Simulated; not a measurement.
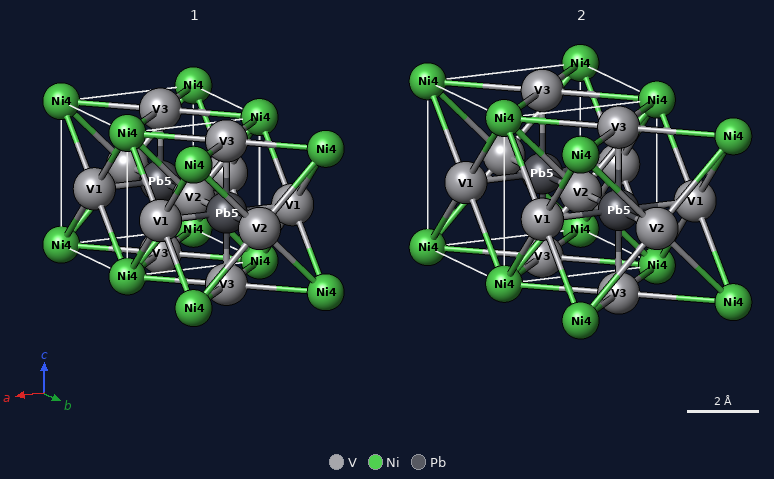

Two geometries of a crystal of V₃NiPb (built on the cubic perovskite type) (coarse preliminary run), drawn at one scale. One is the start of a relaxation, the other its converged end. The picture is a ball-and-stick view of the cell of the calculation, repeated 1 × 2 × 1 with one cell outlined, seen from a free direction.

Method: DFT PBE, scalar-relativistic, plane waves, PAW. (plane-wave cutoff 420 eV; k-point mesh 4 × 4 × 4; occupations gaussian; smearing width 0.1 eV; no spin polarisation; cell and atoms relaxed; force threshold 0.04 eV/Å; at most 70 steps)

> Which geometry has the lower energy?

Structure 2 is the relaxed one. Case: cubic perovskite type (Pm-3m, No. 221). The atoms keep their places relative to the cell (all moves are under 0.005 Å). The drawn cell changes as follows: a = b = c 4.220 → 4.879 Å (+15.6 %); the volume changes by +54.6 %. Among the contacts that change: V1–V2 2.984 → 3.450 Å, V1–Ni4 2.984 → 3.450 Å, V1–Pb5 2.110 → 2.440 Å. The space group stays Pm-3m (No. 221). Over 6 accepted moves (8 points after the start) the energy falls by 1418 meV per atom. All forces vanish by symmetry, so only the cell relaxes. The pressure goes from 81.40 to 0.03 GPa. The SCF was repeated twice at an unchanged geometry on a basis and grid sized afresh for the cell, which shifted the energy by 48.9 meV per atom at most.

Limits of the set-up: the k-point mesh may be coarse for a cell with partly filled bands; an element that often carries a moment was run without spin polarisation.

Cost: the PBE cell relaxation behind this (5 atoms in its input) took 56 s (wall time) on one thread of Arm Neoverse N1, with a peak memory of 0.42 GiB. Command: `dft run input.yaml --threads 1 --pin off --max-ram 2560MiB --backend cpu --events-out ev --progress --plain --runs-dir out`. The host was shared, so the time is rough. The program was a development build.
